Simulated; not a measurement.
# Random alloy of the zinc-blende GaP-InP line, x = 0.5 (64 atoms): relaxation and levels of theory

Which bonds does the relaxation leave, and how do the Kohn-Sham gap, forces and pressure change with k-mesh and functional?

Calculated with an electronic-structure code: Kohn-Sham DFT, PBE, PAW (set soft_2), plane waves; cutoff 420 eV, Γ point, fermi-dirac smearing of 0.025 eV.

**The cell**

The cell holds 64 atoms: 16 In, 32 P and 16 Ga. Its edges and angles: a = 11.470 Å, b = 11.470 Å, c = 11.470 Å, α = 90.0°, β = 90.0°, γ = 90.0°. It derives from GaP (zinc-blende GaP-InP) and InP, repeated 2×2×2. Zinc-blende GaP-InP: 64 atoms, 16 of 32 Ga sites given to In at random, cell and internal coordinates interpolated linearly between the end members (Vegard's rule); not relaxed, displaced by a Gaussian of 0.02 Å. Lattice constants are starting values near those of PBE.

Cell and atoms were relaxed with PBE. The walk converged after 4 steps by the program's count, with a largest force component of 0.0103 eV/Å; it began at an r.m.s. force component of 0.60 eV/Å. The edges went from 11.470, 11.470, 11.470 to 11.475, 11.477, 11.465 Å, and the volume from 23.578 to 23.592 Å³ an atom (+0.1 %).

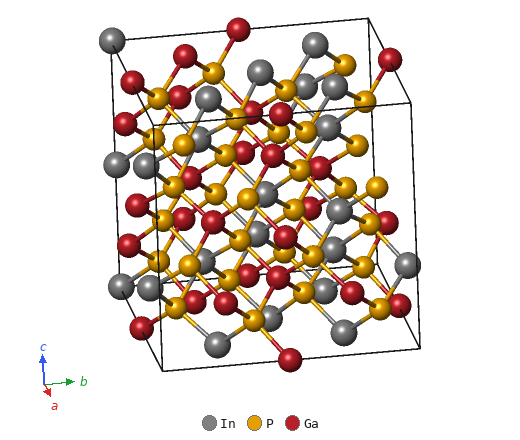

The relaxed cell. Bonds to atoms that aren't drawn are left out. Some periodic images of atoms are drawn too.

The input of the reference single point:

```yaml
crystal:
  lattice:
    - [11.47512, 0.00149, -0.0011]
    - [0.00149, 11.47684, -0.00063]
    - [-0.0011, -0.00063, 11.46492]
  atoms:
    - { symbol: In, position: [0.00656, 0.00459, 0.00255] }
    - { symbol: P, position: [0.13083, 0.13436, 0.13583] }
    - { symbol: Ga, position: [0.00296, 0.25445, 0.25384] }
    - { symbol: P, position: [0.11935, 0.36668, 0.38458] }
    [... 58 atom lines left out ...]
    - { symbol: In, position: [0.75264, 0.74589, 0.49819] }
    - { symbol: P, position: [0.87723, 0.87545, 0.6247] }
kpoints:
  mp_grid: { grid: [1, 1, 1] }
hamiltonian:
  xc: pbe
scf:
  occupations: { method: fermi_dirac, width: 0.025 }
output:
  forces: true
  stress: true
  populations: true
  dos:
    method: { smearing: { sigma: 0.08 } }
    de: 0.05
    projected: { site_lists: { Ga: [Ga], In: [In], P: [P] } }
  eigenvalues: true
  write_density: true
  write_potential: true
  volumetric_format: npy
```

**Bonds after relaxation**

Bonds by pair of elements; cutoffs follow the first minimum of g(r), held within bounds set by covalent radii, and pairs that aren't listed don't count as bonded:

| pair A-B | cutoff (Å) | bonds | mean length (Å) | spread (Å) | shortest (Å) | B about A | A about B |
| --- | --- | --- | --- | --- | --- | --- | --- |
| P-Ga | 2.83 | 64 | 2.41 | 0.021 | 2.37 | 2 | 4 |
| P-In | 2.98 | 64 | 2.56 | 0.015 | 2.52 | 2 | 4 |

How many atoms have how many bonded neighbours:

| element | mean | 4 |
| --- | --- | --- |
| Ga | 4 | 16 |
| In | 4 | 16 |
| P | 4 | 32 |

**Levels of theory**

Single points at the relaxed geometry:

| functional | k-mesh | Kohn-Sham gap (eV) | pressure (GPa) | r.m.s. force component (eV/Å) | SCF cycles | time |
| --- | --- | --- | --- | --- | --- | --- |
| PBE | 1×1×1 | 0.790 | 0.00 | 0.003 | 8 | 24 s |
| PBE | 2×2×2 | 0.805 | -0.17 | 0.009 | 8 | 4.1 min |
| HSE06 | 1×1×1 | 1.668 | -1.88 | 0.024 | 24 | 7.8 min |
| r2SCAN | 1×1×1 | 1.234 | -2.00 | 0.013 | 9 | 67 s |
| PBEsol | 1×1×1 | 0.704 | -2.68 | 0.008 | 8 | 25 s |

The gap is that between the highest filled and lowest empty Kohn-Sham level on the run's k-points. Cutoffs: 420 eV for PBE, HSE06 and PBEsol; 500 eV for r2SCAN. Times come from shared hosts and are rough.

**Findings**

The Kohn-Sham gap is 0.79 eV with PBE on the 1×1×1 mesh and 0.81 eV on 2×2×2. On the 1×1×1 mesh HSE06 changes the gap by +0.88 eV against PBE. Carrying that shift over to the 2×2×2 mesh gives 0.81 + 0.88 = 1.68 eV, an estimate that takes the shift to be alike at all k-points. On the reference's mesh the gap changes with r2SCAN by +0.44 eV and PBEsol by -0.09 eV. Against the reference the pressure changes with HSE06 by -1.9 GPa, r2SCAN by -2.0 GPa and PBEsol by -2.7 GPa; a negative change means a smaller volume than PBE would take. The denser mesh moves the energy by -65.6 meV/atom and the pressure by -0.17 GPa, so the reference mesh, on which the relaxation ran, isn't converged.

Limits: All single points share the geometry relaxed with PBE. One random arrangement of the atoms on their sites. In some runs the program notes that it cut back its work space to fit the memory limit, the exchange threshold is loose for the stress and the SCF threshold is loose for the stress.

Wall times in the study that this comes from, which may hold more runs than are used here (InGaP2, 64 atoms), all on 4 threads of Arm Neoverse V1, shared host:

| run | level | k-mesh | cutoff | wall time |
| --- | --- | --- | --- | --- |
| SCF | PBE | 1×1×1 | 420 eV | 14 s |
| cell relaxation | PBE | 1×1×1 | 420 eV | 65 s |
| SCF and DOS | PBE | 1×1×1 | 420 eV | 24 s |
| SCF and DOS | PBE | 2×2×2 | 420 eV | 4.1 min |
| SCF and DOS | HSE06 | 1×1×1 | 420 eV | 7.8 min |
| SCF and DOS | r2SCAN | 1×1×1 | 500 eV | 67 s |
| SCF and DOS | PBEsol | 1×1×1 | 420 eV | 25 s |

[Logs are printed without paths, hosts, clocks, repeated set-up lines and the standing remarks that a program may print on its own settings, such as how far it seeks lower states.]

[Hosts, paths, dates, database ids (printed as entryN), source tags and the programs' standing remarks are cut or masked in the printed files.]
